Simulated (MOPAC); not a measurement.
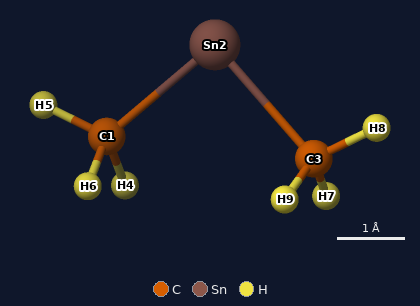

Figure 1. The input geometry (ball-and-stick view, seen at a tilt; atoms are numbered from 1 in the order of the input). Sticks mark near contacts. Bond lengths as drawn: C–H 1.04 to 1.20 Å and C–Sn 2.20 to 2.29 Å.

Run report: C₂H₆Sn, geometry relaxation (part 1 of 2)

C₂H₆Sn, SMILES [CH3][Sn][CH3], computed with PM6, closed shell, COSMO solvent acetonitrile (MOPAC 23.2.5).

The atoms were displaced at random from an optimised geometry.

**The input (calc.mop)**
```
PM6 EPS=35.7 GNORM=0.1 GRADIENTS CYCLES=300 EF THREADS=1 AUX(PRECISION=6)


C     -0.773859     1.070766    -0.922882
Sn     1.316998     0.406592    -0.728614
C      0.821035    -1.110722     0.917797
H     -1.550080     0.195281    -1.174951
H     -0.982066     1.822186    -1.716145
H     -1.240335     1.452282    -0.018501
H      0.156408    -1.839558     0.585453
H      1.783270    -1.569773     1.245773
H      0.400114    -0.548117     1.737107
```

Hardware: 1 thread of Arm Neoverse N1, 90 GiB of memory available, shared host.

Launch command:
```bash
mopac calc.mop
```

**The program's output**
```
MOPAC v23.2.5
PM6 CALCULATION RESULTS

 *  PM6        - The PM6 Hamiltonian to be used
 *  EPS=35.7   - USE COSMO IMPLICIT SOLVATION MODEL
 *  EF         - USE EF ROUTINE FOR MINIMUM SEARCH
 *  THREADS=1  - MULTI-THREADING NOT USED
 *  CYCLES=    - DO A MAXIMUM OF 300 STEPS
 *  GNORM      - EXIT WHEN GRADIENT NORM DROPS BELOW 0.100
 *  AUX        - OUTPUT AUXILIARY INFORMATION
 *  GRADIENTS  - ALL GRADIENTS TO BE PRINTED
PM6 EPS=35.7 GNORM=0.1 GRADIENTS CYCLES=300 EF THREADS=1 AUX(PRECISION=6)

   ATOM   CHEMICAL          X               Y               Z
  NUMBER   SYMBOL      (ANGSTROMS)     (ANGSTROMS)     (ANGSTROMS)

     1       C         -0.77385900  *   1.07076600  *  -0.92288200  *
     2      Sn          1.31699800  *   0.40659200  *  -0.72861400  *
     3       C          0.82103500  *  -1.11072200  *   0.91779700  *
     4       H         -1.55008000  *   0.19528100  *  -1.17495100  *
     5       H         -0.98206600  *   1.82218600  *  -1.71614500  *
     6       H         -1.24033500  *   1.45228200  *  -0.01850100  *
     7       H          0.15640800  *  -1.83955800  *   0.58545300  *
     8       H          1.78327000  *  -1.56977300  *   1.24577300  *
     9       H          0.40011400  *  -0.54811700  *   1.73710700  *

          CARTESIAN COORDINATES

    NO.       ATOM           X           Y           Z

     1         C         -0.7739      1.0708     -0.9229
     2        Sn          1.3170      0.4066     -0.7286
     3         C          0.8210     -1.1107      0.9178
     4         H         -1.5501      0.1953     -1.1750
     5         H         -0.9821      1.8222     -1.7161
     6         H         -1.2403      1.4523     -0.0185
     7         H          0.1564     -1.8396      0.5855
     8         H          1.7833     -1.5698      1.2458
     9         H          0.4001     -0.5481      1.7371

           Empirical Formula: C2 H6 Sn  =     9 atoms

      MOLECULAR POINT GROUP   :   Cs

      RHF CALCULATION, NO. OF DOUBLY OCCUPIED LEVELS = 9

          Geometry optimization using EF

          DIAGONAL MATRIX USED AS START HESSIAN
```

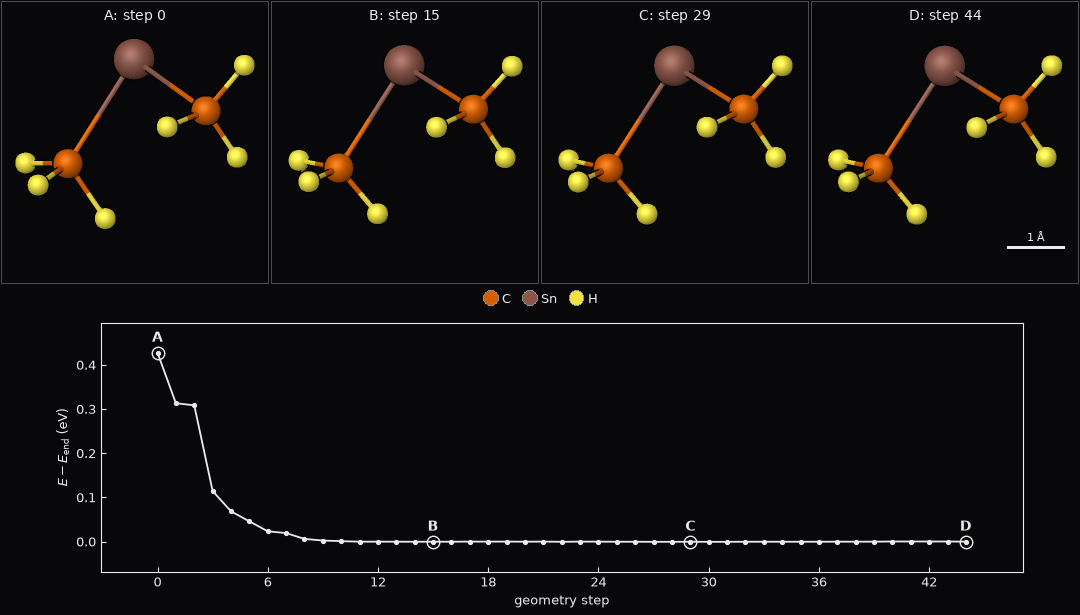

Figure 2. Frames of the relaxation (ball-and-stick view, seen at a tilt) above the curves, on which the letters mark them (steps are counted from 0).

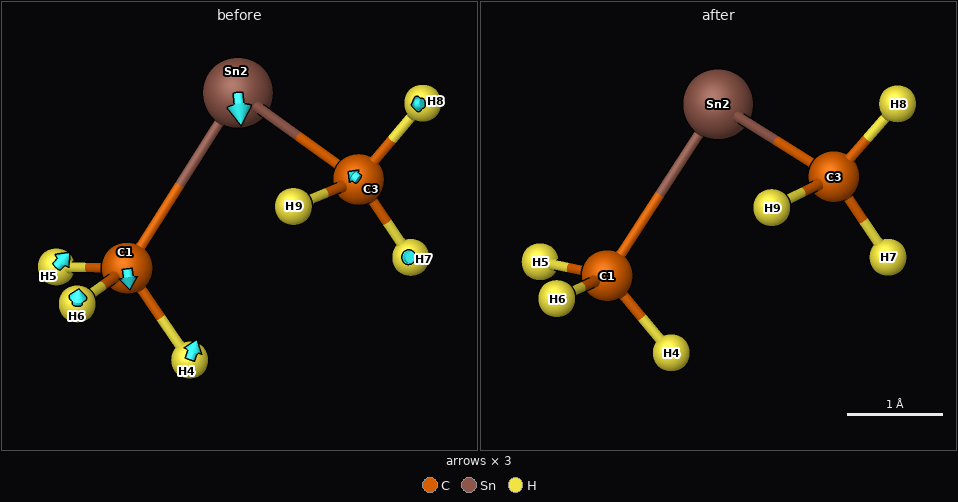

Figure 3. Before (left) and after (right) the relaxation, at one scale (ball-and-stick view, seen at a tilt). The teal arrows give the displacements, magnified 3 times. The energy falls by 0.428 eV in 44 geometry steps. Largest force component: 2 eV/Å at the start, 0.0025 eV/Å at the end. The atom that moves furthest after the best rigid fit is Sn2 (0.12 Å). By element the largest moves are Sn 0.12 Å, H 0.08 Å, C 0.08 Å. Among the contacts that change: Sn2–C3 2.293 → 2.173 Å, C1–H4 1.197 → 1.084 Å, C3–H7 1.041 → 1.084 Å, C3–H8 1.115 → 1.081 Å. Among the angles that change: H4–C1–H6 98.8° → 109.1°, Sn2–C1–H6 116.1° → 108.8°, H4–C1–H5 102.9° → 109.9°. (Atoms are counted from 1 in the order of the input.)

```
 CYCLE:     1 TIME:   0.008 TIME LEFT:  2.00D  GRAD.:   113.795 HEAT:  35.28481
 CYCLE:     2 TIME:   0.004 TIME LEFT:  2.00D  GRAD.:   105.635 HEAT:  32.65175
 CYCLE:     3 TIME:   0.004 TIME LEFT:  2.00D  GRAD.:   111.294 HEAT:  32.54010
 CYCLE:     4 TIME:   0.008 TIME LEFT:  2.00D  GRAD.:    53.725 HEAT:  28.06989
 CYCLE:     5 TIME:   0.004 TIME LEFT:  2.00D  GRAD.:    39.313 HEAT:  27.00952
 CYCLE:     6 TIME:   0.004 TIME LEFT:  2.00D  GRAD.:    34.480 HEAT:  26.48458
 CYCLE:     7 TIME:   0.004 TIME LEFT:  2.00D  GRAD.:    22.295 HEAT:  25.96849
 CYCLE:     8 TIME:   0.004 TIME LEFT:  2.00D  GRAD.:    26.134 HEAT:  25.87372
 CYCLE:     9 TIME:   0.008 TIME LEFT:  2.00D  GRAD.:     9.015 HEAT:  25.56859
 CYCLE:    10 TIME:   0.004 TIME LEFT:  2.00D  GRAD.:     6.810 HEAT:  25.48590
 CYCLE:    11 TIME:   0.004 TIME LEFT:  2.00D  GRAD.:     2.860 HEAT:  25.45168
 CYCLE:    12 TIME:   0.004 TIME LEFT:  2.00D  GRAD.:     1.359 HEAT:  25.42517
 CYCLE:    13 TIME:   0.008 TIME LEFT:  2.00D  GRAD.:     1.091 HEAT:  25.42635
 CYCLE:    14 TIME:   0.004 TIME LEFT:  2.00D  GRAD.:     0.928 HEAT:  25.42461
 CYCLE:    15 TIME:   0.004 TIME LEFT:  2.00D  GRAD.:     0.796 HEAT:  25.42089
 CYCLE:    16 TIME:   0.004 TIME LEFT:  2.00D  GRAD.:     0.639 HEAT:  25.42419
 CYCLE:    17 TIME:   0.004 TIME LEFT:  2.00D  GRAD.:     0.487 HEAT:  25.42370
 CYCLE:    18 TIME:   0.004 TIME LEFT:  2.00D  GRAD.:     0.455 HEAT:  25.42891
 CYCLE:    19 TIME:   0.008 TIME LEFT:  2.00D  GRAD.:     0.515 HEAT:  25.42806
 CYCLE:    20 TIME:   0.004 TIME LEFT:  2.00D  GRAD.:     0.546 HEAT:  25.42957
 CYCLE:    21 TIME:   0.004 TIME LEFT:  2.00D  GRAD.:     0.527 HEAT:  25.42498
 CYCLE:    22 TIME:   0.008 TIME LEFT:  2.00D  GRAD.:     0.450 HEAT:  25.42893
 CYCLE:    23 TIME:   0.004 TIME LEFT:  2.00D  GRAD.:     0.535 HEAT:  25.41942
 CYCLE:    24 TIME:   0.004 TIME LEFT:  2.00D  GRAD.:     0.338 HEAT:  25.42767
 CYCLE:    25 TIME:   0.004 TIME LEFT:  2.00D  GRAD.:     0.232 HEAT:  25.42730
 CYCLE:    26 TIME:   0.004 TIME LEFT:  2.00D  GRAD.:     0.274 HEAT:  25.42146
 CYCLE:    27 TIME:   0.004 TIME LEFT:  2.00D  GRAD.:     0.206 HEAT:  25.42130
 CYCLE:    28 TIME:   0.008 TIME LEFT:  2.00D  GRAD.:     0.237 HEAT:  25.41793
 CYCLE:    29 TIME:   0.004 TIME LEFT:  2.00D  GRAD.:     0.176 HEAT:  25.41783
 CYCLE:    30 TIME:   0.004 TIME LEFT:  2.00D  GRAD.:     0.153 HEAT:  25.42266
 CYCLE:    31 TIME:   0.004 TIME LEFT:  2.00D  GRAD.:     0.145 HEAT:  25.41766
 CYCLE:    32 TIME:   0.008 TIME LEFT:  2.00D  GRAD.:     0.143 HEAT:  25.41762
 CYCLE:    33 TIME:   0.004 TIME LEFT:  2.00D  GRAD.:     0.177 HEAT:  25.42237
 CYCLE:    34 TIME:   0.004 TIME LEFT:  2.00D  GRAD.:     0.157 HEAT:  25.42230
 CYCLE:    35 TIME:   0.004 TIME LEFT:  2.00D  GRAD.:     0.131 HEAT:  25.42226
 CYCLE:    36 TIME:   0.004 TIME LEFT:  2.00D  GRAD.:     0.132 HEAT:  25.42209
 CYCLE:    37 TIME:   0.020 TIME LEFT:  2.00D  GRAD.:     0.381 HEAT:  25.42201
 CYCLE:    38 TIME:   0.008 TIME LEFT:  2.00D  GRAD.:     0.221 HEAT:  25.42501
 CYCLE:    39 TIME:   0.004 TIME LEFT:  2.00D  GRAD.:     0.168 HEAT:  25.42492
 CYCLE:    40 TIME:   0.004 TIME LEFT:  2.00D  GRAD.:     0.315 HEAT:  25.42615
 CYCLE:    41 TIME:   0.008 TIME LEFT:  2.00D  GRAD.:     0.344 HEAT:  25.43488
 CYCLE:    42 TIME:   0.008 TIME LEFT:  2.00D  GRAD.:     0.208 HEAT:  25.43475
 CYCLE:    43 TIME:   0.004 TIME LEFT:  2.00D  GRAD.:     0.121 HEAT:  25.43450
 CYCLE:    44 TIME:   0.008 TIME LEFT:  2.00D  GRAD.:     0.108 HEAT:  25.43438
 CYCLE:    45 TIME:   0.016 TIME LEFT:  2.00D  GRAD.:     0.124 HEAT:  25.42619

     TRUST RADIUS NOW LESS THAN  0.00010 OPTIMIZATION TERMINATING
      THE GEOMETRY MAY NOT BE COMPLETELY OPTIMIZED
      (TO CONTINUE, ADD 'LET DDMIN=0.0' TO THE KEYWORD LINE)

 -------------------------------------------------------------------------------
 PM6 EPS=35.7 GNORM=0.1 GRADIENTS CYCLES=300 EF THREADS=1 AUX(PRECISION=6)

     GEOMETRY OPTIMISED USING EIGENVECTOR FOLLOWING (EF).
     SCF FIELD WAS ACHIEVED

                              PM6 CALCULATION

          FINAL HEAT OF FORMATION =         25.41763 KCAL/MOL =     106.34738 KJ/MOL
          VAN DER WAALS AREA      =        119.18 SQUARE ANGSTROMS

          DIELECTRIC ENERGY       =         -0.12662 EV
          COSMO AREA              =        119.18 SQUARE ANGSTROMS
          COSMO VOLUME            =        111.32 CUBIC ANGSTROMS

          GRADIENT NORM           =          0.14288          =       0.04763 PER ATOM
          IONIZATION POTENTIAL    =          7.889180 EV
          HOMO LUMO ENERGIES (EV) =         -7.889 -0.326
          NO. OF FILLED LEVELS    =          9
          MOLECULAR WEIGHT        =        148.7594         POINT GROUP:  C2v

          MOLECULAR DIMENSIONS (Angstroms)

            Atom       Atom       Distance
            H     8    H     5     5.16580
            H     9   Sn     2     2.24595
            H     6    H     7     1.65541

          SCF CALCULATIONS        =         64

          WALL-CLOCK TIME         =      0.305 SECONDS
          COMPUTATION TIME        =      0.305 SECONDS

       FINAL  POINT  AND  DERIVATIVES

   PARAMETER     ATOM    TYPE            VALUE        GRADIENT
      1          1  C    CARTESIAN X    -0.787922     -0.023504  KCAL/ANGSTROM
      2          1  C    CARTESIAN Y     1.062405     -0.025529  KCAL/ANGSTROM
      3          1  C    CARTESIAN Z    -0.943140      0.003048  KCAL/ANGSTROM
      4          2 Sn    CARTESIAN X     1.261985      0.014464  KCAL/ANGSTROM
      5          2 Sn    CARTESIAN Y     0.383873      0.087337  KCAL/ANGSTROM
      6          2 Sn    CARTESIAN Z    -0.695969      0.077788  KCAL/ANGSTROM
      7          3  C    CARTESIAN X     0.877118     -0.003385  KCAL/ANGSTROM
      8          3  C    CARTESIAN Y    -1.060080     -0.022678  KCAL/ANGSTROM
      9          3  C    CARTESIAN Z     0.882293     -0.030606  KCAL/ANGSTROM
     10          4  H    CARTESIAN X    -1.407219      0.005699  KCAL/ANGSTROM
     11          4  H    CARTESIAN Y     0.211212     -0.003343  KCAL/ANGSTROM
     12          4  H    CARTESIAN Z    -1.201478     -0.019094  KCAL/ANGSTROM
     13          5  H    CARTESIAN X    -0.848477     -0.014029  KCAL/ANGSTROM
     14          5  H    CARTESIAN Y     1.809925     -0.008218  KCAL/ANGSTROM
     15          5  H    CARTESIAN Z    -1.721484     -0.006102  KCAL/ANGSTROM
     16          6  H    CARTESIAN X    -1.132613     -0.000219  KCAL/ANGSTROM
     17          6  H    CARTESIAN Y     1.479698     -0.002061  KCAL/ANGSTROM
     18          6  H    CARTESIAN Z    -0.003990     -0.008398  KCAL/ANGSTROM
     19          7  H    CARTESIAN X     0.183212     -0.027156  KCAL/ANGSTROM
     20          7  H    CARTESIAN Y    -1.804231     -0.008171  KCAL/ANGSTROM
     21          7  H    CARTESIAN Z     0.508593     -0.003713  KCAL/ANGSTROM
     22          8  H    CARTESIAN X     1.796216      0.003490  KCAL/ANGSTROM
     23          8  H    CARTESIAN Y    -1.537760     -0.009484  KCAL/ANGSTROM
     24          8  H    CARTESIAN Z     1.191258     -0.008355  KCAL/ANGSTROM
     25          9  H    CARTESIAN X     0.428122      0.044639  KCAL/ANGSTROM
     26          9  H    CARTESIAN Y    -0.545958     -0.007853  KCAL/ANGSTROM
     27          9  H    CARTESIAN Z     1.724078     -0.004567  KCAL/ANGSTROM

   ATOM   CHEMICAL          X               Y               Z
  NUMBER   SYMBOL      (ANGSTROMS)     (ANGSTROMS)     (ANGSTROMS)

     1       C         -0.78792211  *   1.06240479  *  -0.94313983  *
     2      Sn          1.26198502  *   0.38387277  *  -0.69596885  *
     3       C          0.87711771  *  -1.06007950  *   0.88229286  *
     4       H         -1.40721853  *   0.21121181  *  -1.20147834  *
     5       H         -0.84847739  *   1.80992453  *  -1.72148420  *
     6       H         -1.13261323  *   1.47969811  *  -0.00399014  *
     7       H          0.18321161  *  -1.80423123  *   0.50859252  *
     8       H          1.79621630  *  -1.53775997  *   1.19125754  *
     9       H          0.42812233  *  -0.54595805  *   1.72407753  *

                             CARTESIAN COORDINATES

   1    C       -0.787922106     1.062404787    -0.943139829
   2   Sn        1.261985020     0.383872770    -0.695968846
   3    C        0.877117708    -1.060079501     0.882292860
   4    H       -1.407218535     0.211211812    -1.201478343
   5    H       -0.848477389     1.809924525    -1.721484202
   6    H       -1.132613226     1.479698112    -0.003990137
   7    H        0.183211614    -1.804231227     0.508592524
   8    H        1.796216299    -1.537759971     1.191257545
   9    H        0.428122334    -0.545958050     1.724077525

           Empirical Formula: C2 H6 Sn  =     9 atoms

      MOLECULAR POINT GROUP   :   C2v

                  EIGENVALUES
 -24.00946 -23.21617 -13.67175 -13.52380 -13.26153 -13.23353 -13.11900 -10.10135
  -7.88918  -0.32620   2.40651   2.69102   6.40623   6.43518   6.45641   6.47768
   7.51162   7.57609

              NET ATOMIC CHARGES AND DIPOLE CONTRIBUTIONS

  ATOM NO.   TYPE          CHARGE      No. of ELECS.   s-Pop       p-Pop
    1          C          -0.788259        4.7883     1.10904     3.67922
    2         Sn           0.575949        3.4241     1.79746     1.62659
    3          C          -0.787166        4.7872     1.10888     3.67829
    4          H           0.168657        0.8313     0.83134
    5          H           0.162416        0.8376     0.83758
    6          H           0.169086        0.8309     0.83091
    7          H           0.168553        0.8314     0.83145
    8          H           0.162422        0.8376     0.83758
    9          H           0.168343        0.8317     0.83166
 DIPOLE           X         Y         Z       TOTAL
 POINT-CHG.     2.332     0.731    -1.275     2.756
 HYBRID        -3.078    -0.982     1.672     3.638
 SUM           -0.746    -0.252     0.397     0.881

          ATOMIC ORBITAL ELECTRON POPULATIONS

     Atom    s        px        py        pz
    1  C   1.10904   1.29826   1.19459   1.18637
    2 Sn   1.79746   0.83933   0.36236   0.42490
    3  C   1.10888   1.19379   1.23655   1.24795
    4  H   0.83134
    5  H   0.83758
    6  H   0.83091
    7  H   0.83145
    8  H   0.83758
    9  H   0.83166

 *                    *
 * JOB ENDED NORMALLY *
 *                    *

 TOTAL JOB TIME:             0.31 SECONDS

 == MOPAC DONE ==
```

**Trajectory as extended XYZ (Å, eV, eV/Å), 24 of the 45 frames kept, from step=0 to step=44**
```
9
Properties=species:S:1:pos:R:3:forces:R:3 step=0 energy=1.53009
C    -0.7739    1.0708   -0.9229   -2.0498  -1.1050  -0.9945
Sn    1.3170    0.4066   -0.7286   -1.6156  -0.7922   1.0546
C     0.8210   -1.1107    0.9178    1.8011   1.1350  -0.2381
H    -1.5501    0.1953   -1.1750    1.9917   1.4189   0.3965
H    -0.9821    1.8222   -1.7161    0.6004  -0.5582   0.5203
H    -1.2403    1.4523   -0.0185    0.5896  -0.0062   0.1003
H     0.1564   -1.8396    0.5855   -0.5304  -0.4965  -0.4466
H     1.7833   -1.5698    1.2458   -0.7722   0.3601  -0.3176
H     0.4001   -0.5481    1.7371   -0.0146   0.0442  -0.0748
9
Properties=species:S:1:pos:R:3:forces:R:3 step=2 energy=1.41107
C    -0.8140    1.0410   -0.9128    1.1228   1.3296  -2.4805
Sn    1.3028    0.3775   -0.6925   -1.0841   0.4290  -0.3001
C     0.8733   -1.0343    0.8581   -0.8354  -1.0992   0.0799
H    -1.4799    0.2862   -1.1503   -0.4330  -1.3458  -0.4523
H    -0.9506    1.8328   -1.7446    0.5804  -1.1196   1.0641
H    -1.1990    1.4606   -0.0792   -0.2727   0.8982   1.9203
H     0.1472   -1.8341    0.5242    0.6492   0.8574   0.1022
H     1.7577   -1.5428    1.1896    0.2586  -0.0566   0.0744
H     0.4044   -0.5358    1.6987    0.0142   0.1070  -0.0080
9
Properties=species:S:1:pos:R:3:forces:R:3 step=4 energy=1.17124
C    -0.7988    1.0666   -0.9449   -0.2185  -0.8273   0.3626
Sn    1.2926    0.3822   -0.6981   -0.8500   0.1448  -0.0240
C     0.8693   -1.0598    0.8706   -0.0275   0.0413   0.3846
H    -1.4767    0.2314   -1.1832    0.5247   0.0929   0.0261
H    -0.9348    1.8015   -1.6868    0.2464   0.4564  -0.5741
H    -1.1855    1.4676   -0.0202    0.2431   0.0437   0.2712
H     0.1630   -1.8069    0.5267    0.0455   0.0571  -0.0949
H     1.7755   -1.5497    1.2166   -0.0986   0.0880  -0.1074
H     0.4102   -0.5283    1.7136    0.1348  -0.0969  -0.2441
```
